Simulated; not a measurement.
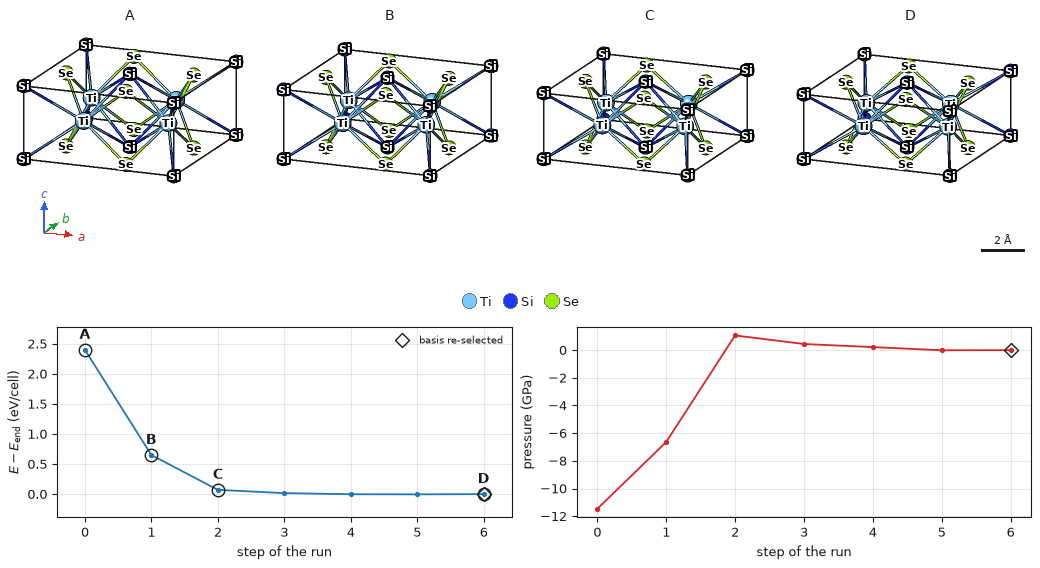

Frames of a relaxation of crystalline Ti2SiSe2 (a generated structure, set up in P4/mbm) (coarse preliminary run), marked on the history of the run. A ball-and-stick model of the cell of the calculation, seen slightly off an axis.

These are results of DFT PBE, scalar-relativistic, plane waves, PAW, not measurements. Set-up: plane-wave cutoff 420 eV; k-point mesh 2 × 2 × 6; occupations gaussian; smearing width 0.1 eV; collinear spin; cell and atoms relaxed; force threshold 0.04 eV/Å; at most 70 steps.

What happens along the run?

The largest moves relative to the cell, 0.18 Å, are those of Ti atoms. Largest moves by element: Ti 0.18 Å, Se 0.12 Å. Si stays in place. Cell: a = b 7.594 → 7.395 Å (−2.6 %), c 3.553 → 3.143 Å (−11.5 %). Volume −16.1 %. Near-neighbour distances that change, for instance: Se–Se 3.553 → 3.143 Å, Ti–Ti 3.553 → 3.143 Å, Se–Ti 2.913 → 2.693 Å, Se–Se 2.756 → 2.927 Å. The space group stays P4/mbm (No. 127). The energy falls by 2.398 eV per cell of the calculation in 5 accepted moves (6 points after the start). The largest force component goes from 1 to 0.0076 eV/Å. Pressure: −11.46 GPa at the start and 0.00 GPa at the end. The SCF was repeated once at an unchanged geometry on a basis and grid sized afresh for the cell, which shifted the energy by 3.8 meV per cell of the calculation at most. The program noted that the starting moments weren't kept. The run took 9.5 min on 1 thread of Intel(R) Xeon(R) Processor @ 2.50GHz (Skylake/Cascade Lake), with other jobs on the host, peak memory 0.73 GiB. Energy changes below include the shifts from bases selected anew. From step 0 to 1: Se atoms move most (0.10 Å), volume −9.4 %, energy −1.749 eV per cell of the calculation. From step 1 to 2: Ti atoms move most (0.08 Å), volume −8.7 %, energy −0.579 eV per cell of the calculation. From step 2 to 6: Ti atoms move most (0.03 Å), volume +1.4 %, energy −70.8 meV per cell of the calculation.

```
step  E − E(0), meV/atom  largest force component, eV/Å  pressure, GPa  volume, Å³/atom                      note
   0                0.00                         1.0063         -11.46           20.489                          
   1             -174.89                         0.4412          -6.64           18.564                          
   2             -232.76                         0.2128           1.06           16.957                          
   3             -238.15                         0.1164           0.44           17.112                          
   4             -240.05                         0.0558           0.22           17.154                          
   5             -240.22                         0.0075          -0.01           17.188                          
   6             -239.84                         0.0076           0.00           17.188  same geometry, new basis
```

Limits of the set-up: the k-point mesh may be coarse for a cell with partly filled bands.
